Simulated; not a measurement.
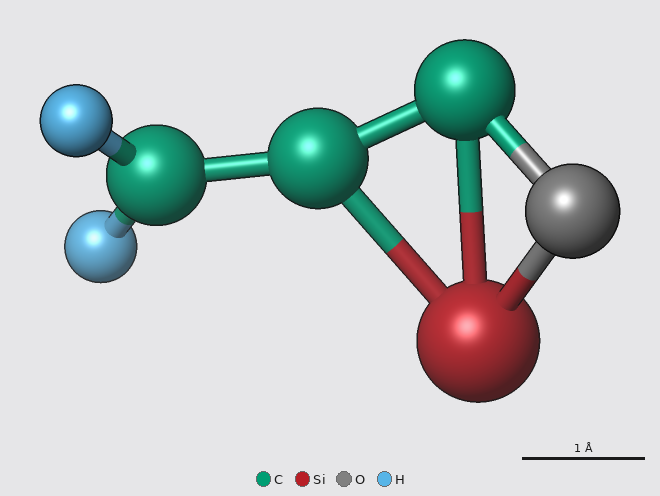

The picture shows a molecular structure as a ball-and-stick model.

Description:

Formula C₃H₂OSi. This geometry has C1 symmetry. Coordination, clear cases only: 1 C trigonal planar; 1 C T-shaped; 1 C trigonal pyramidal; 1 Si trigonal pyramidal.

More results for the same structure follow; atom numbers are the same in all pictures, views and colours differ. The computed structure is the end point of a PBE0-D4/def2-TZVP optimisation. No frequency run is at hand to confirm it as a minimum.

### Electronic properties

No frequency run is at hand to confirm it as a minimum. Level of theory: RKS PBE0-D4/def2-TZVPP.

Computed properties:

- HOMO energy (Kohn–Sham orbital): −5.97 eV
- LUMO energy (Kohn–Sham orbital): −2.71 eV
- HOMO–LUMO gap: 3.26 eV
- dispersion correction: −14.3 kJ/mol

### Charges

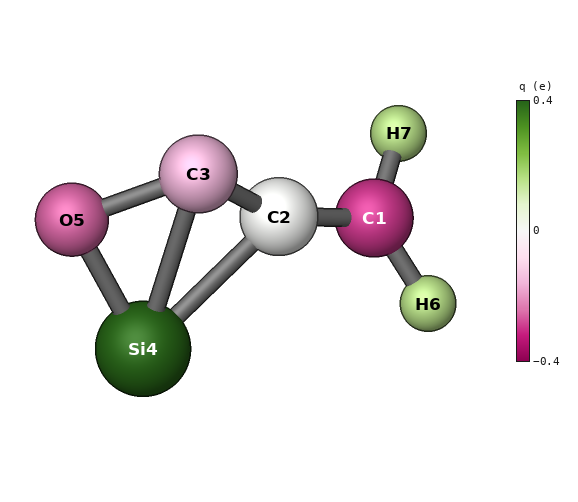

Atoms are coloured by their Mulliken charges. No frequency run is at hand to confirm it as a minimum. Level of theory: RKS PBE0-D4/def2-TZVP.

List the Mulliken charges.

```tsv
atom	value (e)
C1	−0.29
C2	0.00
C3	−0.16
Si4	0.39
O5	−0.25
H6	0.15
H7	0.16
```

### Dipole moment

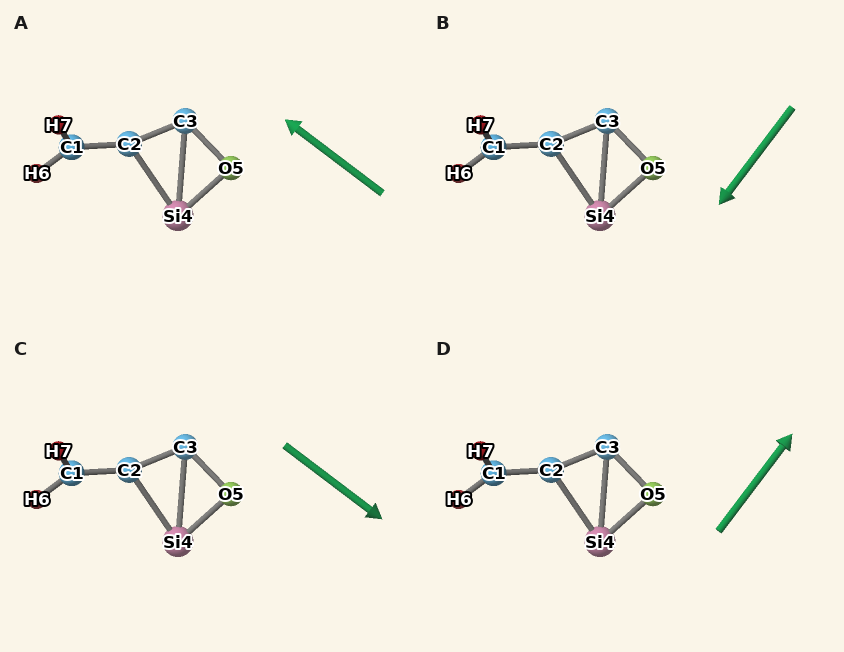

The same molecule four times, each with an arrow. No frequency run is at hand to confirm it as a minimum. Properties computed with RKS PBE0-D4/def2-TZVP.

Which arrow points along the dipole moment, from the negative to the positive end?

B. The dipole moment is 3.43 D; it points from the side of C3 to the side of H6 (the outermost atoms at the two ends).

Mulliken values depend strongly on the basis set and can even reverse the polarity of a bond.

Wall time of the runs with 7 atoms in the input: PBE0-D4/def2-TZVPP, 2.8 s; PBE0-D4/def2-TZVP, 35 s. They ran on 2 threads of Arm Neoverse V2. Launch command: `dft run in.yaml --threads 2 --pin off --events-out ev --progress --plain --max-ram 4352MiB`. Each time covers all that its run computed. The hosts were shared with other jobs. The program was a development build.
